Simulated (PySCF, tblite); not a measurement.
# C3H6Br2OSi2: geometry, infrared bands and NMR shifts

What infrared bands and NMR shifts should C3H6Br2OSi2 (`[SiH3]O[Si@H](Br)C#CCBr`) show?

Programs: tblite 0.8.0 and PySCF 2.14.0, with density-fitted response routines of our own. Each step states its level of theory. These are calculated values for one molecule in the gas phase, unless marked as measured. Atoms are numbered from 0 throughout.

**1. The starting structure**

14 atoms, charge 0, multiplicity 1; geometry from: force field or distance geometry start.

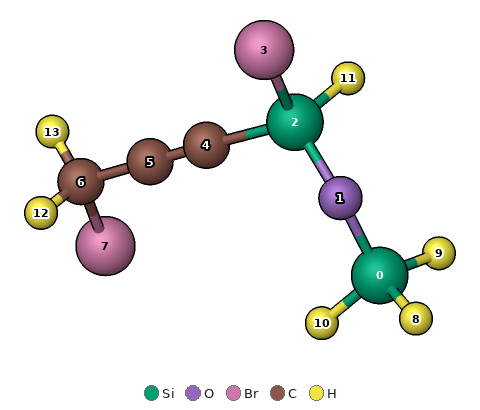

As it starts; silicon teal, oxygen purple, bromine pink, carbon brown, hydrogen yellow, atoms numbered.

**2. Optimising the geometry with GFN2-xTB**

Job settings and geometry (Å):

```
{"job": {"kind": "relax", "xc": "GFN2-xTB", "basis": "xTB"}, "charge": 0, "multiplicity": 1}
Si    -2.158000    -0.642900    -1.819600
O     -1.678800     0.807900    -1.197200
Si    -1.052600     1.366900     0.241700
Br    -0.739500     3.559100     0.016700
C      0.572000     0.589200     0.711500
C      1.612500     0.070100     0.990900
C      2.886200    -0.563800     1.337500
Br     2.656600    -2.487800     1.516600
H     -2.717700    -0.425000    -3.173900
H     -3.216300    -1.225700    -0.941000
H     -1.016500    -1.568600    -1.900600
H     -2.061800     1.148600     1.316600
H      3.639200    -0.412900     0.579900
H      3.274100    -0.215400     2.298900
```

Command:

```bash
$ OMP_NUM_THREADS=1 python probes_run.py task.json out
```

This one command runs all jobs of the session in turn.

The log of the run:

```text
step      E/eV     max force
  0    -687.45233    1.813
  1    -687.46053    3.571
  2    -687.53829    0.643
  3    -687.56131    0.524
  4    -687.58915    0.620
  5    -687.60072    0.368
  6    -687.61336    0.298
  7    -687.62421    0.417
  8    -687.63338    0.321
  9    -687.63814    0.170
 10    -687.64151    0.179
 11    -687.64504    0.250
 12    -687.64877    0.204
 13    -687.65168    0.147
 14    -687.65374    0.101
 15    -687.65547    0.154
 16    -687.65717    0.155
 17    -687.65853    0.095
 18    -687.65942    0.076
 19    -687.66022    0.080
 20    -687.66125    0.113
 21    -687.66239    0.099
 22    -687.66339    0.082
 23    -687.66432    0.093
 24    -687.66550    0.112
 25    -687.66733    0.170
 26    -687.66977    0.178
 27    -687.67211    0.138
 28    -687.67384    0.102
 29    -687.67536    0.145
 30    -687.67725    0.154
 31    -687.67932    0.170
 32    -687.68108    0.128
 33    -687.68242    0.110
 34    -687.68353    0.114
 35    -687.68457    0.091
 36    -687.68544    0.083
 37    -687.68608    0.060
 38    -687.68660    0.064
 39    -687.68705    0.084
 40    -687.68770    0.080
 41    -687.68841    0.080
 42    -687.68946    0.065
 43    -687.69009    0.084
 44    -687.69104    0.093
 45    -687.68743    0.287
 46    -687.69229    0.070
 47    -687.69295    0.060
 48    -687.69340    0.155
 49    -687.69647    0.072
 50    -687.69736    0.067
 51    -687.69860    0.073
 52    -687.69916    0.058
 53    -687.69997    0.049
 54    -687.70054    0.056
 55    -687.70116    0.060
 56    -687.70156    0.054
 57    -687.70193    0.058
 58    -687.70227    0.061
 59    -687.70258    0.055
 60    -687.70306    0.072
 61    -687.70364    0.073
 62    -687.70409    0.045
 63    -687.70430    0.032
 64    -687.70443    0.028
 65    -687.70459    0.038
 66    -687.70484    0.055
 67    -687.70517    0.057
 68    -687.70550    0.037
 69    -687.70572    0.027
 70    -687.70585    0.023
 71    -687.70591    0.018
 72    -687.70595    0.017
 73    -687.70600    0.018
 74    -687.70606    0.017
 75    -687.70613    0.021
 76    -687.70619    0.019
 77    -687.70622    0.010
 78    -687.70624    0.010
```

Along the way: (not every step is listed)

```tsv
step	energy from step 0 (eV)	largest force (eV/Å)
0	0.0000	1.8126
1	-0.0082	3.5710
2	-0.0860	0.6433
3	-0.1090	0.5236
4	-0.1368	0.6202
5	-0.1484	0.3677
6	-0.1610	0.2979
7	-0.1719	0.4165
8	-0.1811	0.3214
14	-0.2014	0.1010
20	-0.2089	0.1134
26	-0.2174	0.1784
32	-0.2287	0.1284
38	-0.2343	0.0644
44	-0.2387	0.0925
50	-0.2450	0.0674
56	-0.2492	0.0541
62	-0.2518	0.0451
68	-0.2532	0.0372
73	-0.2537	0.0181
74	-0.2537	0.0175
75	-0.2538	0.0209
76	-0.2539	0.0189
77	-0.2539	0.0105
78	-0.2539	0.0099
```

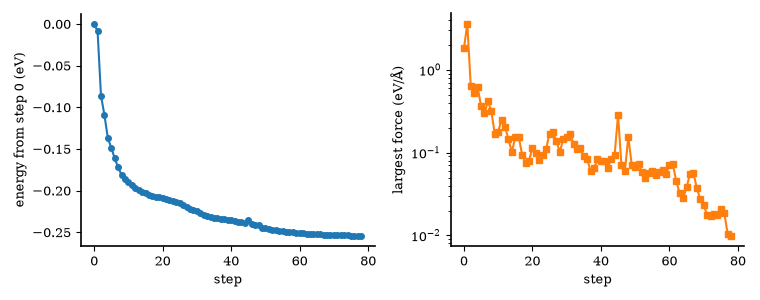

Energy and force, step by step.

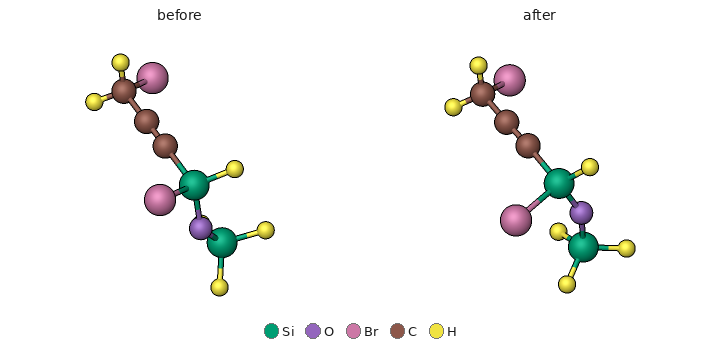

Before and after, at one scale.

Close pairs (by a distance rule), those that changed most:

```tsv
bond	before (Å)	after (Å)	change (Å)
O1–Si2	1.666	1.604	-0.062
Si2–H11	1.490	1.447	-0.044
Si0–H9	1.494	1.457	-0.037
C6–Br7	1.946	1.980	+0.034
C5–C6	1.464	1.434	-0.030
Si0–H8	1.482	1.459	-0.022
Si2–C4	1.861	1.844	-0.017
Si0–O1	1.650	1.633	-0.016
```

The next job starts from the end point, and lists it.

**3. Infrared spectrum with GFN2-xTB**

Job settings and geometry (Å):

```
{"job": {"kind": "ir", "xc": "GFN2-xTB", "basis": "xTB"}, "charge": 0, "multiplicity": 1}
Si    -2.213072    -0.662610    -1.847457
O     -1.933021     0.218005    -0.500624
Si    -1.113076     1.240195     0.424172
Br    -0.713232     3.065040    -0.763414
C      0.538743     0.534460     0.842798
C      1.634830     0.087950     1.069277
C      2.912214    -0.504455     1.342896
Br     2.751718    -2.471506     1.501993
H     -2.434563     0.292604    -2.928374
H     -3.393935    -1.427539    -1.470340
H     -1.017843    -1.471974    -2.062747
H     -1.957011     1.578062     1.549478
H      3.615182    -0.323516     0.529006
H      3.322388    -0.155189     2.291169
```

The log of the run:

```text
mode    cm-1     km/mol
  1      -7.0      2.45
  2      10.2      4.76
  3      23.4      3.19
  4      45.3      4.97
  5      52.9      1.56
  6      69.3      0.51
  7     114.4      5.29
  8     184.8     11.89
  9     245.4     34.54
 10     258.2     33.83
 11     310.8     11.97
 12     364.6     14.86
 13     408.3     19.72
 14     553.6     16.68
 15     580.1     17.18
 16     586.8     24.49
 17     605.8     55.46
 18     620.2     42.99
 19     644.8    417.69
 20     701.0    245.10
 21     752.5    237.59
 22     775.4    226.42
 23     814.2    408.65
 24     847.5      0.76
 25    1094.4    310.13
 26    1102.7      0.52
 27    1111.1    295.40
 28    1192.5     56.13
 29    1387.5      3.88
 30    2291.0    324.78
 31    2301.8    139.53
 32    2317.5    150.17
 33    2321.2    226.57
 34    2390.9    233.90
 35    2975.3      0.43
 36    2977.1      1.63
```

Which atoms move in the most intense modes:

```tsv
cm⁻¹	km/mol	atoms
645	417.7	H11 71 %, Si2 20 %
701	245.1	H11 55 %, Si2 26 %
752	237.6	H9 60 %, H10 19 %, H8 15 %
814	408.6	H9 28 %, H10 27 %, H8 27 %, Si0 14 %
1094	310.1	O1 50 %, C4 12 %, C6 11 %
1111	295.4	O1 28 %, C4 19 %, C6 17 %, C5 13 %
2291	324.8	H10 55 %, H8 40 %
2391	233.9	H11 97 %
```

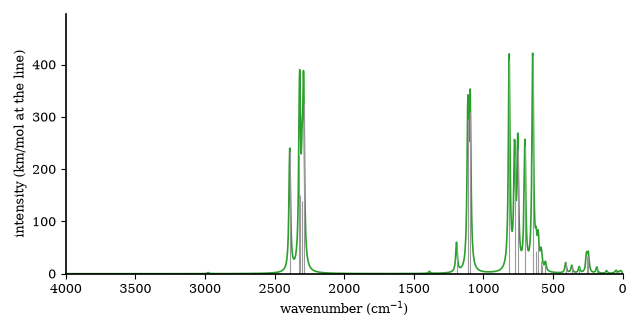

The infrared spectrum from these modes, unscaled. Lines are broadened to a width of 14 cm⁻¹ (Lorentzian).

**4. Nuclear shieldings: PBE0/pcSseg-1**

Settings changed since step 3:

```diff
@@ -1,2 +1,2 @@
-{"job": {"kind": "ir", "xc": "GFN2-xTB", "basis": "xTB"}, "charge": 0, "multiplicity": 1}
+{"job": {"kind": "nmr", "xc": "PBE0", "basis": "pcSseg-1"}, "charge": 0, "multiplicity": 1}
 Si    -2.213072    -0.662610    -1.847457
```

With the program's defaults for keys left out, this is: GIAO PBE0/pcSseg-1 NMR shielding, non-relativistic, gas phase.

The log of the run:

```text
coarse grid: 63040 points
cycle   1  E = -5918.7205875237  dE = -1.461e+00  |g| = 1.251e+00  |ddm| = 4.130e+00
cycle   2  E = -5918.5140239786  dE =  2.066e-01  |g| = 1.397e+00  |ddm| = 1.744e+00
cycle   3  E = -5918.8255994856  dE = -3.116e-01  |g| = 4.401e-01  |ddm| = 1.366e+00
cycle   4  E = -5918.8585043582  dE = -3.290e-02  |g| = 1.395e-01  |ddm| = 3.752e-01
cycle   5  E = -5918.8618633976  dE = -3.359e-03  |g| = 7.410e-02  |ddm| = 1.489e-01
cycle   6  E = -5918.8631387340  dE = -1.275e-03  |g| = 1.305e-02  |ddm| = 5.761e-02
cycle   7  E = -5918.8631789873  dE = -4.025e-05  |g| = 2.342e-03  |ddm| = 1.590e-02
cycle   8  E = -5918.8631800283  dE = -1.041e-06  |g| = 4.552e-04  |ddm| = 2.594e-03
final grid: 127064 points
cycle   9  E = -5918.8631561342  dE = -1.986e-08  |g| = 5.581e-04  |ddm| = 2.047e-03
cycle  10  E = -5918.8631560502  dE =  8.400e-08  |g| = 8.181e-04  |ddm| = 1.283e-03
cycle  11  E = -5918.8631561833  dE = -1.331e-07  |g| = 2.069e-04  |ddm| = 7.737e-04
cycle  12  E = -5918.8631561931  dE = -9.773e-09  |g| = 2.801e-05  |ddm| = 1.586e-04
cycle  13  E = -5918.8631561932  dE = -1.810e-10  |g| = 5.167e-06  |ddm| = 3.130e-05
converged SCF energy = -5918.8631561932

GIAO shielding tensors (ppm)
atom      isotropic    diamagn.    paramagn.     s11        s22        s33       span
  0 Si     389.838     879.823    -489.986    357.963    362.154    449.396     91.433
  1 O      284.473     400.152    -115.679    217.699    295.393    340.327    122.628
  2 Si     390.450     879.417    -488.966    355.240    393.294    422.818     67.578
  3 Br    2500.233    3126.106    -625.874   2169.922   2485.408   2845.368    675.446
  4 C       90.183     260.772    -170.589      9.086     18.220    243.243    234.158
  5 C       77.420     270.589    -193.169    -21.406    -12.125    265.791    287.197
  6 C      156.315     248.322     -92.006    134.799    155.923    178.223     43.424
  7 Br    2075.976    3123.335   -1047.359   1355.860   1819.887   3052.181   1696.320
  8 H       26.462      28.827      -2.365     22.419     25.785     31.182      8.763
  9 H       26.593      28.423      -1.830     22.904     24.626     32.250      9.346
 10 H       26.430      30.843      -4.413     22.355     26.097     30.839      8.484
 11 H       26.192      27.548      -1.356     22.435     23.662     32.481     10.046
 12 H       27.495      28.380      -0.885     20.521     27.226     34.740     14.219
 13 H       27.552      26.596       0.956     20.339     27.264     35.053     14.714
```

Run time: 49 s. Hardware: 1 thread of Arm Neoverse V2, shared host; peak memory 1.1 GiB.

The references, computed at this level on geometries of the same kind, shield at (ppm): ¹H TMS 31.72, ¹³C TMS 186.9, ²⁹Si TMS 349.2, ¹⁷O H2O 336.1, ⁷⁹Br HBr 2622. Their shielding less the atom's gives the shift. The references are single molecules in the gas phase, so shifts against H2O, NH3, PH3, H3PO4 or CFCl3 are not on the usual liquid scales and can be off by tens of ppm. Atoms listed in one row are averaged.

```tsv
atoms	environment	σ (ppm)	δ (ppm)	δ scaled to CDCl3
C5	alkyne carbon	77.4	109.5	105.0
C4	alkyne carbon	90.2	96.7	92.5
C6	propargylic sp3 CH2 bonded to Br	156.3	30.6	13.1
H11	hydrogen on a silicon bonded to C, Br, O	26.19	5.52	–
H8, H9, H10	hydrogen on a silicon bonded to O	26.50	5.22	–
H12	hydrogen on a propargylic sp3 CH2 bonded to Br	27.50	4.22	4.09
H13	hydrogen on a propargylic sp3 CH2 bonded to Br	27.55	4.16	4.03
Si0	silicon bonded to O, 3 H	389.8	-40.7	–
Si2	silicon bonded to C, Br, O, H	390.5	-41.3	–
O1	oxygen bonded to 2 Si	284.5	51.6	–
Br7	bromine bonded to C	2076	546	–
Br3	bromine bonded to Si	2500	122	–
```

The scaled column applies a straight-line fit of computed shieldings to shifts measured in CDCl3, with any fitted terms for Cl, Br or S neighbours (root-mean-square error 0.16 ppm for H, 1.9 ppm for C).

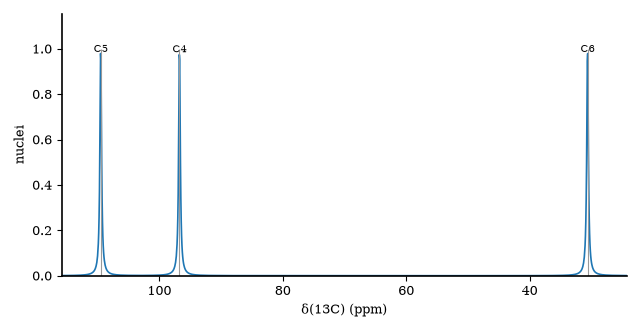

¹³C lines at the computed shifts, without couplings. Lines are broadened to a width of 0.32 ppm (Lorentzian).

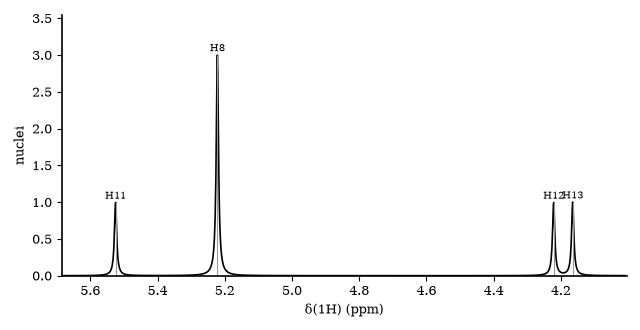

¹H lines at the computed shifts, without couplings. Lines are broadened to a width of 0.01 ppm (Lorentzian).

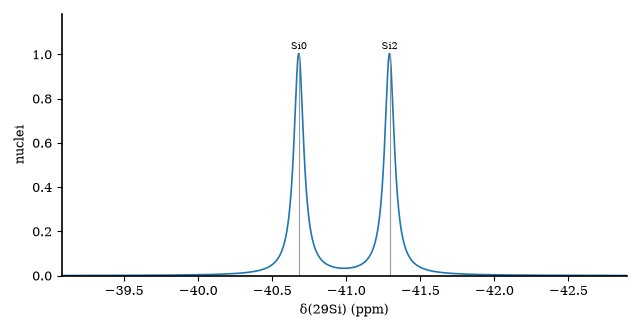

²⁹Si lines at the computed shifts, without couplings. Lines are broadened to a width of 0.08 ppm (Lorentzian).

Charges from the same density, by scheme (e):

```tsv
atoms	Mulliken	IAO	Hirshfeld	ESP fit
Si0	0.72	0.89	0.40	0.60
O1	-0.71	-0.88	-0.30	-0.24
Si2	1.05	1.11	0.42	0.09
Br3	-0.38	-0.27	-0.11	-0.12
C4	-0.40	-0.37	-0.17	-0.15
C5	0.10	0.01	-0.03	0.21
C6	-0.22	-0.30	-0.03	-0.70
Br7	-0.15	-0.05	-0.04	-0.03
```

Mulliken charges:

Si0 0.72; O1 -0.71; Si2 1.05; Br3 -0.38; C4 -0.40; C5 0.10; C6 -0.22; Br7 -0.15; H8 -0.11; H9 -0.11; H10 -0.11; H11 -0.09; H12 0.20; H13 0.19

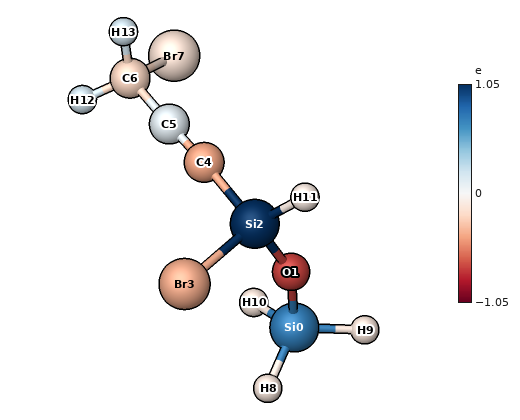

Mulliken charges, as colours on the atoms.

Mayer bond orders: Si0–O1 0.87, O1–Si2 1.04, Si2–Br3 0.91, Si2–C4 0.96, C4–C5 2.46, C5–C6 1.05, C6–Br7 1.05.

**5. Results**

| quantity | value |
| --- | --- |
| strongest single infrared mode (GFN2-xTB) | 645 cm⁻¹, 418 km/mol |
| zero-point energy (GFN2-xTB) | 47.2 kcal/mol |
| ¹³C shifts against TMS (PBE0/pcSseg-1) | 109.5, 96.7, 30.6 ppm |
| ¹H shifts against TMS (PBE0/pcSseg-1, means over atoms taken as alike) | 5.52, 5.22, 4.22, 4.16 ppm |
| ²⁹Si shifts against TMS (PBE0/pcSseg-1) | -40.7, -41.3 ppm |
| ¹⁷O shifts against H2O (PBE0/pcSseg-1) | 51.6 ppm |
| ⁷⁹Br shifts against HBr (PBE0/pcSseg-1) | 546, 122 ppm |

Relaxing lowered the energy by 0.254 eV in 78 steps; the close pair that moved most is O1–Si2, from 1.666 to 1.604 Å. The lowest mode is slightly imaginary (7i cm⁻¹), a soft motion within the noise of the Hessian, so the minimum is not strictly shown. The strongest single mode, at 645 cm⁻¹, moves mainly H11. Unscaled tight-binding wavenumbers are off by several per cent, some by more. Its intensities can rank the bands wrongly. C6 stands next to heavy halogen, whose spin-orbit shielding this run leaves out, so the computed shift lies too far downfield, most of all for carbon beside Br or I. At PBE0/pcSseg-1: The largest span, 1696 ppm, is at Br7, where the paramagnetic term is -1047 ppm. Spin-orbit coupling is left out, which matters for shieldings and couplings at and beside the heavy atoms.
